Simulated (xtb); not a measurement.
# GFN2-xTB run of SiNH3SIF (SMILES N[Si](F)(S)I)

Aim: a geometry optimisation of SiNH3SIF. 

The results are computed with xtb 6.7.1 later snapshot.

2 further runs of the same task are left out: 2 set aside as unsound or not needed.

### Step 1. Starting point

The species is SiNH3SIF (8 atoms), meant as a singlet with charge 0. As SMILES, `N[Si](F)(S)I`. All atoms were displaced at random from a relaxed shape. The run starts from this shape.

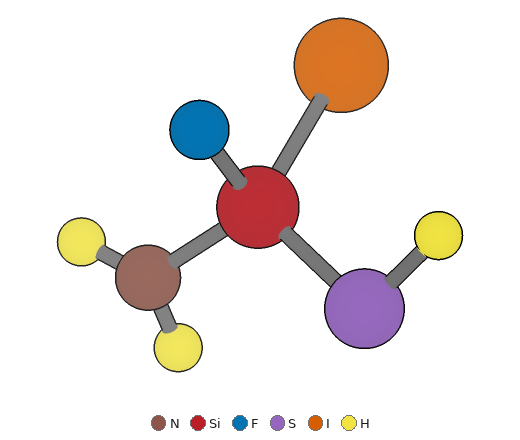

The structure, seen from a chosen angle (nitrogen brown, silicon red, fluorine blue, sulfur purple, iodine orange, hydrogen yellow).

### Step 2. A structure relaxation at GFN2-xTB

The input, detailed.inp:

```
$opt
   hessian=old
$end
```

The input, struc.xyz:

```xyz
8

N      0.59050     1.11304     0.88380
Si     0.06588    -0.13956    -0.23715
F      1.44788    -0.77136    -0.80402
S     -1.02032    -1.54540     0.65649
I     -0.87683     0.69675    -2.32188
H      1.23769     1.83493     0.66337
H     -0.19610     1.34694     1.53500
H     -1.27016    -2.39466    -0.39301
```

On the command line:

```bash
$ xtb struc.xyz --gfn 2 -I detailed.inp -o normal > struc.out
```

The log of the run:

```text
* xtb version 6.7.1
[...]
          :  # basis functions                  41          :
[...]
          :  # electrons                        32          :
[...]
          :  Hamiltonian                  GFN2-xTB          :
[...]
          :  net charge                          0          :
          :  unpaired electrons                  0          :
[...]
   *** convergence criteria satisfied after 14 iterations ***
[...]
   *** GEOMETRY OPTIMIZATION CONVERGED AFTER 10 ITERATIONS ***
[...]
   *** convergence criteria satisfied after 3 iterations ***
[...]
         ::                     SUMMARY                     ::
         :::::::::::::::::::::::::::::::::::::::::::::::::::::
         :: total energy             -18.109060847616 Eh    ::
         :: gradient norm              0.000847633052 Eh/a0 ::
         :: HOMO-LUMO gap              4.917625683446 eV    ::
         ::.................................................::
         :: SCC energy               -18.208272690271 Eh    ::
         :: -> isotropic ES            0.047172598016 Eh    ::
         :: -> anisotropic ES          0.000998589275 Eh    ::
         :: -> anisotropic XC         -0.006482042902 Eh    ::
         :: -> dispersion             -0.007119195550 Eh    ::
         :: repulsion energy           0.099211842655 Eh    ::
         :: add. restraining           0.000000000000 Eh    ::
         :: total charge              -0.000000000000 e     ::
         :::::::::::::::::::::::::::::::::::::::::::::::::::::
[...]
        16        2.0000           -0.4042048             -10.9990 (HOMO)
        17                         -0.2234853              -6.0813 (LUMO)
[...]
     #   Z          covCN         q      C6AA      α(0)
     1   7          2.542    -0.377    29.764     8.102
     2  14          3.267     0.614   122.458    22.729
     3   9          0.710    -0.251    11.782     4.053
     4  16          1.808    -0.344   156.096    21.029
     5  53          0.877    -0.155   383.343    33.799
     6   1          0.861     0.175     1.241     1.745
     7   1          0.861     0.178     1.226     1.734
     8   1          0.923     0.160     1.329     1.803
[...]
     #   Z sym  total        # sym  WBO       # sym  WBO       # sym  WBO
 ---------------------------------------------------------------------------
     1   7      3.253 --     2      1.179     7      0.960     6      0.958
     2  14      4.202 --     1      1.179     3      1.092     5      0.984
                             4      0.919
     3   9      1.217 --     2      1.092
     4  16      2.059 --     8      0.957     2      0.919
     5  53      1.160 --     2      0.984
     6   1      0.969 --     1      0.958
     7   1      0.968 --     1      0.960
     8   1      0.975 --     4      0.957
 ---------------------------------------------------------------------------
[...]
molecular dipole:
                 x           y           z       tot (Debye)
 q only:        0.037       0.603       0.306
   full:        0.550       0.223       1.274       3.572
molecular quadrupole (traceless):
[...]
          | TOTAL ENERGY              -18.109060847616 Eh   |
          | GRADIENT NORM               0.000847633052 Eh/α |
          | HOMO-LUMO GAP               4.917625683446 eV   |
           -------------------------------------------------
[...]
```

Standard error:

```text
normal termination of xtb
```

It also wrote xtbopt.xyz:

```text
8
 energy: -18.109060847616 gnorm: 0.000847633052 xtb: 6.7.1
N            0.52532860514381        1.06168572650771        0.86903855695439
Si           0.11755895019796       -0.11067025235900       -0.28564034502460
F            1.49008684131718       -0.75846376084105       -0.79103601035296
S           -1.11034627758921       -1.55468284008503        0.68875149646406
I           -0.90882344724821        0.73394923573667       -2.36305590599702
H            1.20530417847867        1.77186525742670        0.65969429202880
H           -0.13964603205714        1.36843764346447        1.55703802073331
H           -1.20092281824306       -2.37144100985046       -0.35219010480598
```

It took 0.091 s on 1 thread of Arm Neoverse V1, shared host.

The path in brief:

```
step  energy from the first frame kept (eV)
   0                                 0.0000
   1                                -0.3615
   2                                -0.3390
   3                                -0.4380
   4                                -0.4429
   5                                -0.4445
   6                                -0.4448
   7                                -0.4450
   8                                -0.4451
   9                                -0.4452
```

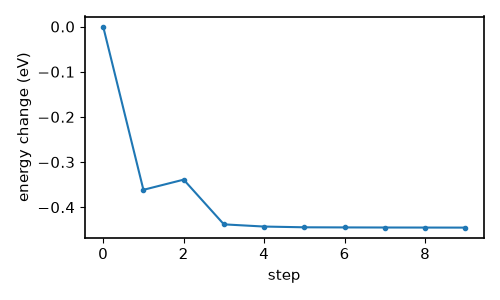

Energy along the run.

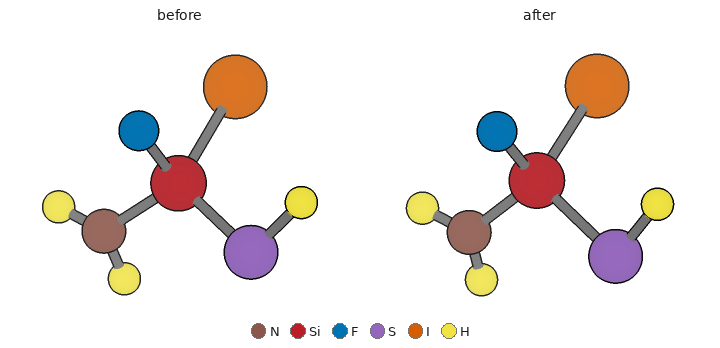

Before and after, at one scale.

After the run. Bond lengths: N1–Si2 1.695 Å, Si2–F3 1.600 Å, Si2–S4 2.131 Å, Si2–I5 2.466 Å, N1–H6 1.005 Å, N1–H7 1.005 Å, S4–H8 1.326 Å. Angles: N1–Si2–F3 106.8°, N1–Si2–S4 107.2°, N1–Si2–I5 115.9°, F3–Si2–S4 111.4°, F3–Si2–I5 103.3°, S4–Si2–I5 112.2°, Si2–N1–H6 120.6°, Si2–N1–H7 121.2°, Si2–S4–H8 95.6°, H6–N1–H7 112.0°.

### Step 3. Summary of results

At GFN2-xTB:

| quantity | value |
| --- | --- |
| total energy at the end | -18.10906 Eh |
| dipole moment | 3.57 D |
| HOMO energy | -11.00 eV |
| LUMO energy | -6.08 eV |
| HOMO–LUMO gap | 4.92 eV |
| dispersion energy | -18.69 kJ/mol |
| mean polarisability (D4 model) | 95.0 bohr³ |

At the final geometry: Bond lengths: N1–Si2 1.695 Å, Si2–F3 1.600 Å, Si2–S4 2.131 Å, Si2–I5 2.466 Å, N1–H6 1.005 Å, N1–H7 1.005 Å, S4–H8 1.326 Å. Angles: N1–Si2–F3 106.8°, N1–Si2–S4 107.2°, N1–Si2–I5 115.9°, F3–Si2–S4 111.4°, F3–Si2–I5 103.3°, S4–Si2–I5 112.2°, Si2–N1–H6 120.6°, Si2–N1–H7 121.2°, Si2–S4–H8 95.6°, H6–N1–H7 112.0°. The optimisation took 10 steps and changed the energy by -0.445 eV. Mulliken charges run from -0.38 on N1 to +0.61 on Si2.
